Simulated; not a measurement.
**C2H6O2Si2: single point in a Gaussian basis from a Python script**

A script is to give a single point in a Gaussian basis; the system is C2H6O2Si2. SMILES: O[SiH](O)C#C[SiH3].

All numbers are computed with the Python package of the program. Level of theory: PBE0+D3(BJ)/def2-SVP.

### Step 1. Starting point

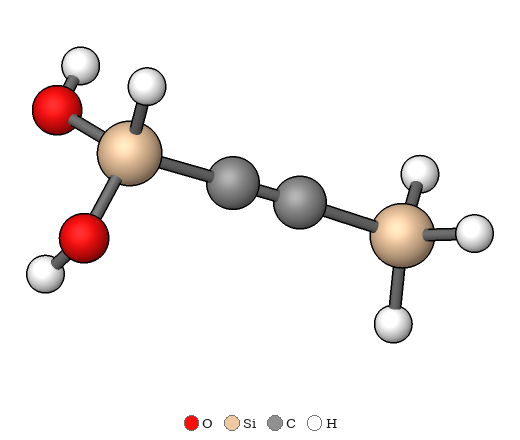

The starting structure, viewed from a chosen angle; oxygen red, silicon light orange, carbon grey, hydrogen white.

The script reads c2h6o2si2.xyz:

```xyz
12

O     0.53340   -1.90320    2.19350
Si   -0.79940   -1.24640    1.32880
O    -1.78290   -0.42480    2.39060
C    -0.12280   -0.13460   -0.06310
C     0.19340    0.55950   -0.96470
Si    0.78230    1.69920   -2.32630
H     1.18030   -2.29960    1.64180
H    -1.51770   -2.36580    0.77250
H    -1.24930    0.07760    3.12050
H     1.01710    3.06030   -1.79240
H    -0.23390    1.74390   -3.39430
H     2.07640    1.17870   -2.87280
```

### Step 2. The code

The input, energy_c2h6o2si2.py:

```python
"""Single point of C2H6O2Si2 in a Gaussian basis."""

from pathlib import Path

import dft as az
import numpy as np

BASIS_SET = "def2-SVP"
XC = "pbe0"
VDW = "d3bj"


def main() -> None:
    geometry = az.Crystal.molecule_from_extxyz("c2h6o2si2.xyz")

    calc = (
        geometry.calculation()
        .basis(gaussian=BASIS_SET)
        .functional(XC, dispersion=VDW)
        .forces()
        .orbitals()
    )
    result = calc.run(threads=1, runs_dir="out")
    data = result.report

    print("reference energy %16.6f eV" % data["reference_energy_ev"])
    print("total energy     %16.6f eV" % data["free_energy_ev"])
    print("occupied orbitals outside the frozen core (up, down):", data["n_occupied"], " frozen:", data["n_frozen"], " virtual:", data["n_virtual"])

    state = data["mean_field"]["state"]
    print(f"mean field: {state['energy']['hartree']:.7f} Ha, <S^2> = {abs(state['spin_squared']):.4f}, stability: {state.get('stability', {}).get('kind')}")

    symbols = [site.symbol for site in geometry.cartesian_sites]
    forces = np.array(data["forces_ev_ang"])
    print("largest force", round(float(np.linalg.norm(forces, axis=1).max()), 4), "eV/A, rms", round(float(np.sqrt((forces ** 2).mean())), 4))

    charges = data["charge_distribution"]
    dipole = np.array(charges["dipole_moment_e_ang"]) * 4.803205
    print("dipole (D): {:.3f} {:.3f} {:.3f}, length {:.3f}".format(*dipole, np.linalg.norm(dipole)))
    print("atom  Mulliken   Lowdin")
    for symbol, m, l in zip(symbols, charges["mulliken_charges_e"], charges["lowdin_charges_e"]):
        print(f"{symbol:4s} {m:9.3f} {l:8.3f}")

    lines = Path(data["orbitals_path"]).read_text().splitlines()
    field_of = lambda key: [line.split("=")[1].strip() for line in lines if line.startswith(key)]
    orbitals = [(27.211386 * float(e), s, float(n)) for e, s, n in zip(field_of("Ene="), field_of("Spin="), field_of("Occup="))]
    homo = max(e for e, _, n in orbitals if n > 0.5)
    lumo = min(e for e, _, n in orbitals if n < 0.5)
    print(f"HOMO {homo:.3f} eV, LUMO {lumo:.3f} eV, gap {lumo - homo:.3f} eV")


if __name__ == "__main__":
    main()
```

### Step 3. The calls as engine input

The package turns the script's settings into the engine's input:

```yaml
crystal:
  periodic: [false, false, false]
  atoms:
    - { symbol: O, position_ang: [0.5334, -1.9032, 2.1935] }
    - { symbol: Si, position_ang: [-0.7994, -1.2464, 1.3288] }
    - { symbol: O, position_ang: [-1.7829, -0.4248, 2.3906] }
    - { symbol: C, position_ang: [-0.1228, -0.1346, -0.0631] }
    - { symbol: C, position_ang: [0.1934, 0.5595, -0.9647] }
    - { symbol: Si, position_ang: [0.7823, 1.6992, -2.3263] }
    - { symbol: H, position_ang: [1.1803, -2.2996, 1.6418] }
    - { symbol: H, position_ang: [-1.5177, -2.3658, 0.7725] }
    - { symbol: H, position_ang: [-1.2493, 0.0776, 3.1205] }
    - { symbol: H, position_ang: [1.0171, 3.0603, -1.7924] }
    - { symbol: H, position_ang: [-0.2339, 1.7439, -3.3943] }
    - { symbol: H, position_ang: [2.0764, 1.1787, -2.8728] }
basis:
  gaussian:
    orbitals: def2-SVP
hamiltonian:
  xc: pbe0
  dispersion: d3bj
output:
  orbitals: {}
  forces: true
```

### Step 4. Running it

Run with:

```console
> python energy_c2h6o2si2.py
```

Log:

```text
reference energy    -21998.044238 eV
total energy        -21998.271675 eV
occupied orbitals outside the frozen core (up, down): [31, 31]  frozen: 0  virtual: [91, 91]
mean field: -808.4132149 Ha, <S^2> = 0.0000, stability: minimum
largest force 6.2803 eV/A, rms 1.697
dipole (D): 1.364 0.434 -0.602, length 1.553
atom  Mulliken   Lowdin
O       -0.438    0.012
Si       0.831    0.264
O       -0.433   -0.004
C       -0.276   -0.205
C       -0.240   -0.189
Si       0.401    0.385
H        0.183   -0.041
H       -0.099   -0.087
H        0.241    0.066
H       -0.057   -0.067
H       -0.056   -0.067
H       -0.059   -0.067
HOMO -8.338 eV, LUMO -0.513 eV, gap 7.825 eV
```

Wall time 6.5 s (1 thread of Arm Neoverse V1, shared host); peak memory 0.33 GiB.

### Step 5. The run's own record

From the engine's report, whether the script printed it or not:

| item | value |
| --- | --- |
| SCF cycles in all | 18 |
| orbitals | 122 |
| total energy (eV) | -21998.27167 |

### Step 6. The molecule's orbitals and density

Orbitals, density, ELF and potential are computed afterwards from the orbital file.

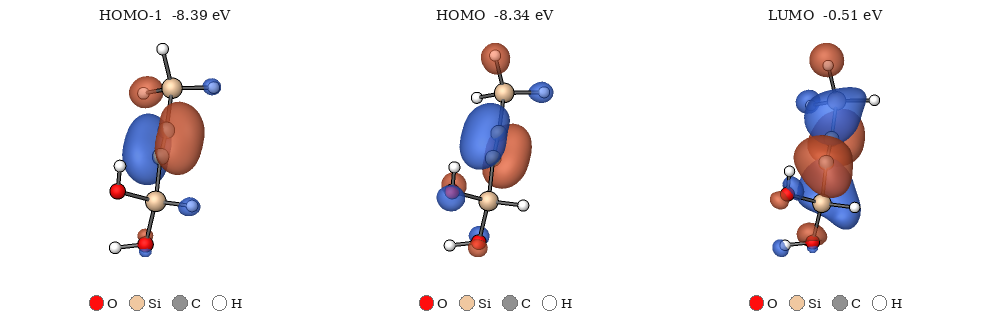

PBE0+D3(BJ)/def2-SVP orbitals near the gap, drawn at the value that encloses 70 % of each; the two colours are the two signs.

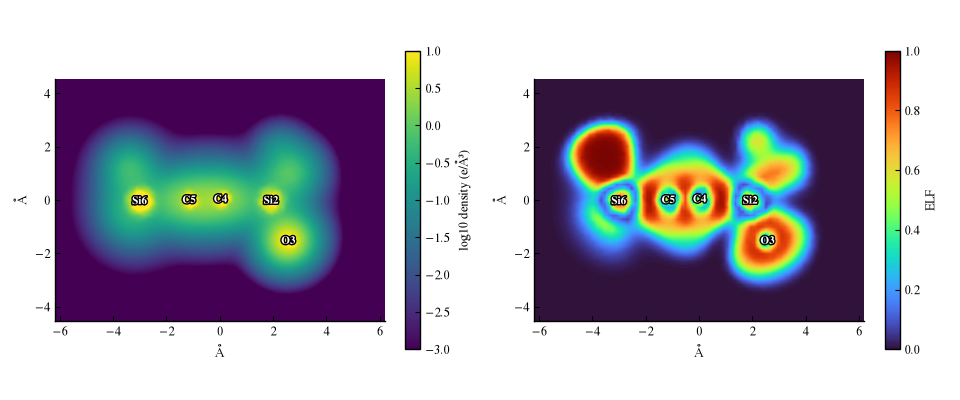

Density (left) and ELF (right) in a plane through or near 5 of the atoms.

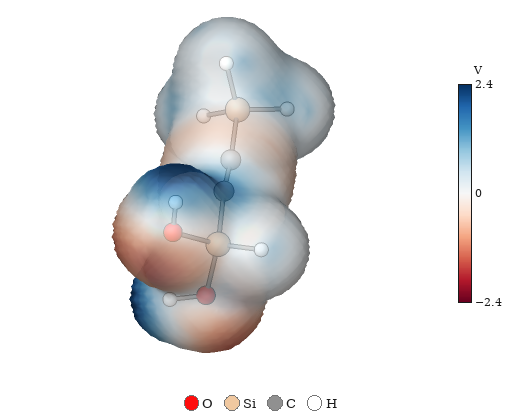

Electrostatic potential on the surface of density 0.002 e/bohr³; red is low, blue high. It runs from -1.30 V near O3 to 2.40 V near H9.

### Step 7. What came out

```
                                              quantity           value
                                          total energy  -21998.2717 eV
                                         largest force      6.280 eV/Å
                                         dipole moment          1.55 D
HOMO-LUMO gap of the mean field (PBE0+D3(BJ)/def2-SVP)         7.82 eV
```

Forces reach 6.28 eV/Å, so the atoms aren't at rest. What to keep in mind:
- The geometry is a force-field or estimated start, not a minimum of this method, and the basis set is short of its limit.
- The Löwdin charges here are taken after orthogonalising the functions within each atom; they differ from plain Löwdin charges, and their signs can be unphysical.
- Total less reference energy is the dispersion correction.
- Levels such as HOMO and LUMO are orbital energies: with these approximate functionals they aren't the ionisation energy and electron affinity, and their gap isn't the fundamental gap.
